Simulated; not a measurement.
Abstraction of Cl: C2H2ClF + GaHCl → C2H2F + GaHCl2

Species: C2H2ClF (fluorochloroethylene) `C=C(F)Cl`, singlet; GaHCl `[Cl][GaH]`, doublet; C2H2F `C=[C]F`, doublet; GaHCl2 `[Cl][GaH][Cl]`, singlet. A radical takes Cl: the energy is the difference in strength between the C–Cl bond broken and the Ga–Cl bond made.

Shapes, held fixed at every level: PBE0-D4/def2-TZVP. Programs: an electronic-structure code. The zero-point and thermal change to 298 K, harmonic and unscaled (PBE0-D4/def2-TZVP), is -1.4 kJ/mol.

```csv
level,kind,ΔH(298 K) (kJ/mol)
HF/def2-SVP,Hartree–Fock,-93.1
BHLYP-D4/def2-TZVPP,global hybrid,-43.6
PBE0-D4/def2-TZVPP,global hybrid,-28.1
r2SCAN0-D4/def2-TZVPP,global hybrid,-43.1
wB97M-V/def2-TZVPP,range-separated hybrid,-25.2
wB97X-V/def2-TZVPP,range-separated hybrid,-36.5
B2PLYP/def2-TZVPP,double hybrid,-33.4
```

B2PLYP/def2-TZVPP gives ΔH(298 K) = -33.4 kJ/mol; the levels span -93.1 to -25.2. The median of the levels is -36.5. No measured value is set beside it here. Spin contamination: C2H2F (⟨S²⟩ up to 0.93). Open shells run unrestricted. Relativity is left out for Ga. Outer-core shells of Ga are correlated, in sets that cover them unevenly.

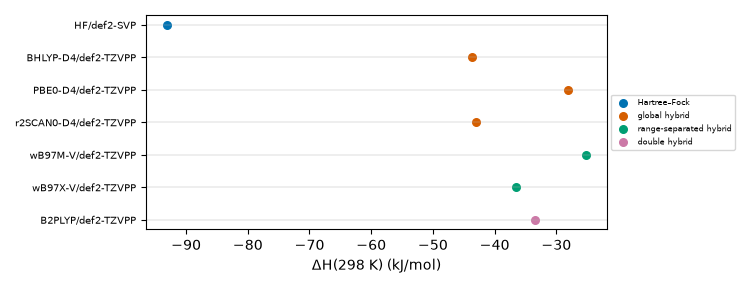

The values of the table, level by level.

Timing: 32 timed runs behind this (inputs of 3 to 6 atoms) took 1.3 to 73 s of wall time each (median 4.2 s), on 2 threads (processor not recorded). For example: PBE0-D4/def2-TZVPP single point (4 runs), 1.3 to 3.7 s each; PBE0-D4/def2-TZVP vibrational analysis (4 runs), 29 to 73 s each. The times give a sense of scale, and aren't a controlled comparison. The program was a development build.
